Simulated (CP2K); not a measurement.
**AlSiH4SClO (SMILES [SiH3][O][Al]([SH])[Cl]) at GFN1-xTB**

Aim: the vertical electron affinity of AlSiH4SClO at GFN1-xTB, from 2 runs. 

Program for the calculation: CP2K 2026.2.

1 further run of the same task is left out (it didn't finish).

### 1 The system as given

AlSiH4SClO: 9 atoms, total charge 0, spin state singlet. SMILES: `[SiH3][O][Al]([SH])[Cl]`. The shape is that of a PBE0-D4/def2-TZVP optimisation. This is one conformer, not always the lowest.

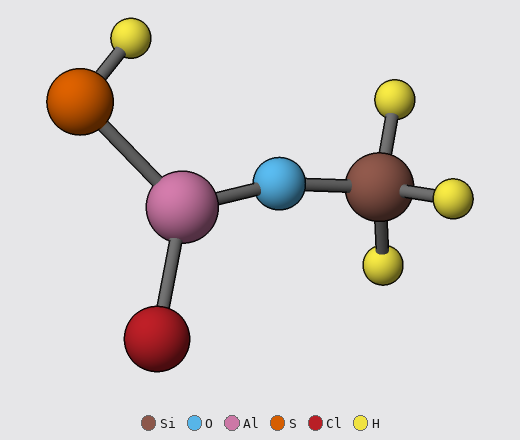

Viewed from a chosen angle; silicon brown, oxygen blue, aluminium pink, sulfur orange, chlorine red, hydrogen yellow.

### 2 The energy at GFN1-xTB

molecule.xyz

```xyz
9

Si    -1.749200    -0.032600     0.068500
O     -0.122800     0.037600    -0.000700
Al     1.474900     0.512700    -0.068800
S      3.066900    -0.947500    -0.108100
Cl     1.979700     2.531300    -0.117400
H     -2.344900     0.812900    -0.998500
H     -2.188400    -1.438900    -0.123800
H     -2.220900     0.447500     1.393400
H      2.193200    -1.969300    -0.061700
```

calc.inp

```
&GLOBAL
   PROJECT_NAME calc
   RUN_TYPE ENERGY
   PRINT_LEVEL MEDIUM
&END GLOBAL

&FORCE_EVAL
   METHOD Quickstep
   &DFT
      &QS
         METHOD XTB
         EPS_DEFAULT 1.0E-10
         &XTB
            GFN_TYPE 1
            CHECK_ATOMIC_CHARGES F
         &END XTB
      &END QS
      # isolated system
      &POISSON
         PERIODIC NONE
         POISSON_SOLVER ANALYTIC
      &END POISSON
      &SCF
         SCF_GUESS ATOMIC
         EPS_SCF 1.0E-06
         MAX_SCF 100
         &DIAGONALIZATION
            ALGORITHM STANDARD
         &END DIAGONALIZATION
         &MIXING
            METHOD DIRECT_P_MIXING
            ALPHA 0.4
         &END MIXING
      &END SCF
      &PRINT
         &MOMENTS
            PERIODIC F
            REFERENCE COM
            MAX_MOMENT 1
         &END MOMENTS
         &MO ON
            ENERGIES T
            OCCUPATION_NUMBERS T
            NDIGITS 6
            &EACH
               QS_SCF 0
            &END EACH
            ADD_LAST NUMERIC
         &END MO
         &HIRSHFELD OFF
         &END HIRSHFELD
      &END PRINT
   &END DFT
   &SUBSYS
      &CELL
         ABC 15.4 14.5 12.4
         PERIODIC NONE
      &END CELL
      &TOPOLOGY
         COORD_FILE_NAME molecule.xyz
         COORD_FILE_FORMAT XYZ
         &CENTER_COORDINATES
         &END CENTER_COORDINATES
      &END TOPOLOGY
   &END SUBSYS
&END FORCE_EVAL
```

On the command line:

```sh
$ OMP_NUM_THREADS=1 cp2k.psmp -i calc.inp > calc.out 2>&1
```

The log of the run:

```text
CP2K| version string:                                       CP2K version 2026.2
 CP2K| Input file name                                                  calc.inp

 GLOBAL| Basis set file name                                           BASIS_SET
 GLOBAL| Potential file name                                           POTENTIAL
 GLOBAL| Coordinate file name                                       molecule.xyz
 GLOBAL| Method name                                                        CP2K
 GLOBAL| Project name                                                       calc
 GLOBAL| Run type                                                         ENERGY
 GLOBAL| FFT library                                                       FFTW3
 GLOBAL| Diagonalization library                                       ScaLAPACK
 GLOBAL| Global print level                                               MEDIUM
 GLOBAL| Total number of message passing processes                             1
 GLOBAL| Number of threads for this process                                    1
 GLOBAL| CPU model name                                 Intel(R) Xeon(R) 6975P-C

 CELL| Volume [angstrom^3]:                                          2768.920000
 CELL| Vector a [angstrom]:      15.400     0.000     0.000   |a| =    15.400000
 CELL| Vector b [angstrom]:       0.000    14.500     0.000   |b| =    14.500000
 CELL| Vector c [angstrom]:       0.000     0.000    12.400   |c| =    12.400000
 CELL| Angle (b,c), alpha [degree]:                                    90.000000
 CELL| Angle (a,c), beta  [degree]:                                    90.000000
 CELL| Angle (a,b), gamma [degree]:                                    90.000000
 CELL| Numerically orthorhombic:                                             YES
 CELL| Periodicity                                                          NONE

 GENERATE|  Preliminary Number of Bonds generated:                             0
 GENERATE|  Achieved consistency in connectivity generation.

 xTB| Parameter file                                             xTB1_parameters
 xTB| Basis expansion STO-NG                                                   6
 xTB| Basis expansion STO-NG for Hydrogen                                      4
 xTB| Repulsive pair potential accuracy                               0.1000E-09
 xTB| Repulsive enhancement factor                                      0.000000
 xTB| Halogen interaction potential                                            T
 xTB| Halogen interaction potential cutoff radius                         20.000
 xTB| Nonbonded interactions                                                   F
 xTB| vdW potential type:                                              DFTD3(BJ)
 xTB| D3 Dispersion: Parameter                                         dftd3.dat
 xTB| Huckel constants ks kp kd                        1.850     2.250     2.000
 xTB| Huckel constants ksp k2sh                                  2.080     2.850
 xTB| Mataga-Nishimoto exponent                                            2.000
 xTB| Repulsion potential exponent                                         1.500
 xTB| Coordination number scaling kcn(s) kcn(p) kc     0.006    -0.003    -0.005
 xTB| Electronegativity scaling                                           -0.007
 xTB| Halogen potential scaling kxr kx2                          1.300     0.440
 xTB| SCC mixer:                                                       AUTO
 xTB| tblite accuracy:                                                 1.000E+00
 xTB| tblite SCC mixer damping:                                            0.400
 xTB| tblite SCC mixer iterations:                                           250
 xTB| tblite SCC mixer memory:                                               250
 xTB| tblite SCC mixer solver:                                         GVD
 xTB| tblite SCC mixer omega0:                                         1.000E-02
 xTB| tblite SCC mixer min weight:                                     1.000E+00
 xTB| tblite SCC mixer max weight:                                     1.000E+05
 xTB| tblite SCC mixer weight factor:                                  1.000E-02

 vdW POTENTIAL|                                                   Pair Potential
 vdW POTENTIAL|          DFT-D3 (Version 3.1)
 vdW POTENTIAL|          Potential Form: S. Grimme et al, JCP 132: 154104 (2010)
 vdW POTENTIAL|          BJ Damping: S. Grimme et al, JCC 32: 1456 (2011)
 vdW POTENTIAL|          Cutoff Radius [Bohr]:                             15.00
 vdW POTENTIAL|          s6 Scaling Factor:                               1.0000
 vdW POTENTIAL|          a1 Damping Factor:                               0.6300
 vdW POTENTIAL|          s8 Scaling Factor:                               2.4000
 vdW POTENTIAL|          a2 Damping Factor:                               5.0000
 vdW POTENTIAL|          Cutoff for CN calculation:                   0.1000E-05

 ATOMIC KIND INFORMATION

  1. Atomic kind: Si                                    Number of atoms:       1

     Orbital Basis Set                                            Silicon_STO-6G

       Number of orbital shell sets:                                           3
       Number of orbital shells:                                               3
       Number of primitive Cartesian functions:                               18
       Number of Cartesian basis functions:                                   10
       Number of spherical basis functions:                                    9
       Norm type:                                                              2

[... 121 lines left out ...]
 PW_GRID| Information for grid number                                          1
 PW_GRID| Cutoff [a.u.]                                                      1.0
 PW_GRID| spherical cutoff:                                                   NO
 PW_GRID|   Bounds   1             -7       7                Points:          15
 PW_GRID|   Bounds   2             -7       7                Points:          15
 PW_GRID|   Bounds   3             -6       5                Points:          12
 PW_GRID| Volume element (a.u.^3)   6.921         Volume (a.u.^3)     18685.5986
 PW_GRID| Grid span                                                    FULLSPACE

 POISSON| Solver                                                        ANALYTIC
 POISSON| Periodicity                                                       NONE

 Extrapolation method: initial_guess

 Number of electrons:                                                         30
 Number of occupied orbitals:                                                 15
 Number of molecular orbitals:                                                15

 Number of orbital functions:                                                 48
 Number of independent orbital functions:                                     48

 SCF WAVEFUNCTION OPTIMIZATION

  Step     Update method      Time    Convergence         Total energy    Change
  ------------------------------------------------------------------------------
     1 P_Mix/Diag. 0.40E+00    0.0     0.89175755       -18.0697776274 -1.81E+01
     2 P_Mix/Diag. 0.40E+00    0.0     0.38062401       -17.9884493071  8.13E-02
     3 P_Mix/Diag. 0.40E+00    0.0     0.07608618       -18.0899797249 -1.02E-01
     4 DIIS/Diag.  0.10E-01    0.0     0.04571190       -18.1474997432 -5.75E-02
     5 P_Mix/Diag. 0.40E+00    0.0     0.16356940       -18.2265428089 -7.90E-02
     6 P_Mix/Diag. 0.40E+00    0.0     0.05454958       -18.2266603346 -1.18E-04
     7 DIIS/Diag.  0.43E-01    0.0     0.02105863       -18.2292811755 -2.62E-03
     8 DIIS/Diag.  0.35E-01    0.0     0.00668824       -18.2332256273 -3.94E-03
     9 DIIS/Diag.  0.52E-01    0.0     0.02988133       -18.2325779543  6.48E-04
    10 DIIS/Diag.  0.23E-01    0.0     0.00989128       -18.2335136566 -9.36E-04
    11 DIIS/Diag.  0.74E-03    0.0     0.00041392       -18.2337524747 -2.39E-04
    12 DIIS/Diag.  0.10E-03    0.0     0.00012052       -18.2337526971 -2.22E-07
    13 DIIS/Diag.  0.39E-04    0.0     0.00004650       -18.2337527061 -9.04E-09
    14 DIIS/Diag.  0.14E-04    0.0     0.00001296       -18.2337527087 -2.62E-09
    15 DIIS/Diag.  0.50E-05    0.0     0.00000704       -18.2337527088 -8.60E-11
    16 DIIS/Diag.  0.62E-05    0.0     0.00000391       -18.2337527088 -1.86E-11
    17 DIIS/Diag.  0.38E-05    0.0     0.00000224       -18.2337527088 -1.66E-11
    18 DIIS/Diag.  0.89E-06    0.0     0.00000144       -18.2337527089 -7.15E-12
    19 DIIS/Diag.  0.52E-06    0.0     0.00000059       -18.2337527089 -1.24E-12

  *** SCF run converged in    19 steps ***

  Core Hamiltonian energy:                                    -18.35369913282547
  Repulsive potential energy:                                   0.08000837392871
  Electronic energy:                                            0.03687922808075
  DFTB3 3rd order energy:                                       0.00670189377207
  Dispersion energy:                                           -0.00364307180974
  Correction for halogen bonding:                               0.00000000000000

  Total energy:                                               -18.23375270885368

 MULLIKEN POPULATION ANALYSIS

  # Atom   Element   Kind        Atomic population                    Net charge
       1     Si         1                 3.626403                      0.373597
       2     O          2                 6.457814                     -0.457814
       3     Al         3                 2.516672                      0.483328
[... 5 lines of this table left out ...]
       9     H          6                 0.833133                      0.166867
 # Total charge                          30.000000                     -0.000000

 TB_DIPOLE| Dipole type                                             non-periodic
 TB_DIPOLE| Ref. Point [Bohr]      15.89114556      14.10650782      11.24563893
 TB_DIPOLE| Moment [a.u.]           0.20702244      -0.61933128       0.00152163
 TB_DIPOLE| Moment [Debye]          0.52619851      -1.57418294       0.00386760
 TB_DIPOLE| Derivative [a.u.]       0.00000000       0.00000000       0.00000000

 MO| EIGENVALUES AND OCCUPATION NUMBERS
 MO|
 MO|  Index      Eigenvalue [a.u.]        Eigenvalue [eV]             Occupation
 MO|      1              -0.918228             -24.986244               2.000000
 MO|      2              -0.877726             -23.884147               2.000000
 MO|      3              -0.757367             -20.608997               2.000000
[... 11 lines of this table left out ...]
 MO|     15              -0.441565             -12.015601               2.000000
 MO| Sum:                                                              30.000000
 MO| E(Fermi):           -0.441565 a.u.        -12.015601 eV

 ENERGY| Total FORCE_EVAL ( QS ) energy [hartree]            -18.233752708853675

 MEMORY| Estimated peak process memory [MiB]                                 201

 -------------------------------------------------------------------------------
 ----                             MULTIGRID INFO                            ----
 -------------------------------------------------------------------------------
 total grid count     :         10100              cutoff [a.u.]            1.00

 -------------------------------------------------------------------------------
 -                                                                             -
 -                                T I M I N G                                  -
 -                                                                             -
 -------------------------------------------------------------------------------
 SUBROUTINE                       CALLS  ASD         SELF TIME        TOTAL TIME
                                MAXIMUM       AVERAGE  MAXIMUM  AVERAGE  MAXIMUM
 CP2K                                 1  1.0    0.005    0.005    0.086    0.086
 qs_init_subsys                       1  2.0    0.002    0.002    0.053    0.053
 qs_dispersion_pairpot_init           1  3.0    0.044    0.044    0.044    0.044
 qs_energies                          1  2.0    0.000    0.000    0.026    0.026
 scf_env_do_scf                       1  3.0    0.000    0.000    0.023    0.023
 scf_env_do_scf_inner_loop           19  4.0    0.001    0.001    0.023    0.023
 qs_scf_new_mos                      19  5.0    0.000    0.000    0.019    0.019
 calculate_dm_sparse                 20  6.0    0.000    0.000    0.007    0.007
 cp_dbcsr_plus_fm_fm_t               20  7.0    0.000    0.000    0.007    0.007
 eigensolver                         20  6.0    0.000    0.000    0.006    0.006
 dbcsr_multiply_generic              20  8.0    0.000    0.000    0.006    0.006
 cp_fm_syevd                         20  7.0    0.000    0.000    0.005    0.005
 copy_dbcsr_to_fm                    39  6.4    0.000    0.000    0.005    0.005
 qs_diis_b_step                      18  6.0    0.000    0.000    0.004    0.004
 parser_read_line                  1033  3.0    0.000    0.000    0.004    0.004
 -------------------------------------------------------------------------------

 -------------------------------------------------------------------------------
```

Wall time 0.95 s (1 thread of Intel Xeon 6975P-C (Granite Rapids), shared host); peak memory 0.19 GiB.

[end of part 1 of 2]
